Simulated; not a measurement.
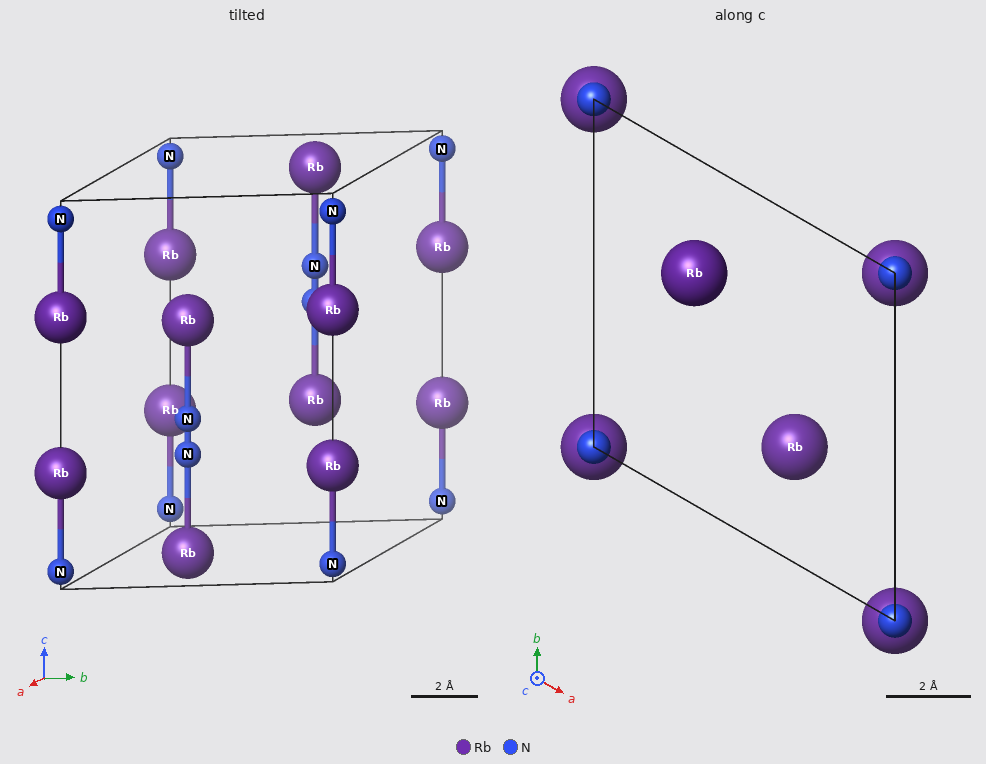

Structure drawing (ball-and-stick), viewed slightly off an axis and along the c axis. One conventional unit cell is framed, with atoms on its boundary repeated. Cell: a = 8.30 Å, b = 8.30 Å, c = 12.16 Å, α = 90.00°, β = 90.00°, γ = 120.00°.

The structure comes from a random cell made by a generator, so it need not be a real form of the compound. Earlier steps of the study, as a rule a relaxation of our own, may have changed the cell and positions, so they can lie some per cent off the listed ones. It was the input of a calculation with the program.

Q: Describe the crystal.

A: The stoichiometry is RbN. Space group R-3m (No. 166), lattice rhombohedral (trigonal R). The cell has 12 atoms, namely 6 Rb, 6 N. The Rb atoms are each bonded to one N at about 3.1 Å. Around each N lies one Rb and one N in a nearly linear arrangement (about 3.1 Å to Rb, 1.1 Å to N). The bonds build separate Rb2N2 groups.

Calculation details: DFT PBE, scalar-relativistic, plane waves, PAW; a kinetic-energy cutoff of 420 eV, k-points about 0.08 Å⁻¹ apart, Gaussian smearing of 0.1 eV, no spin polarisation.

Q: What does the calculation say: metal or gapped?

A: A metal: bands cross the Fermi level.

Q: What charge does Bader's analysis assign to each element?

A: Rb +0.20 e; N -0.20 e.

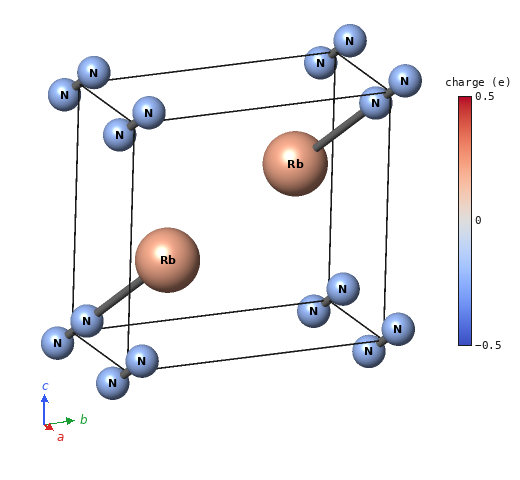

The atoms coloured by those charges. The run's cell of 4 atoms is drawn, so axes and origin can differ from the first picture.

Q: Does the calculation find this structure at rest?

A: Yes. All forces vanish to within 0.01 eV/Å. The pressure is 0.0 GPa, close to zero.

The PBE single point behind this (4 atoms in its input) took 6.7 min of wall time on one thread of Arm Neoverse N1, with a peak memory of 1.4 GiB. The command was `dft run input.yaml --threads 1 --pin off --max-ram 2560MiB --backend cpu --events-out ev --progress --plain --runs-dir out`. The host was shared with other jobs. The program was a development build.
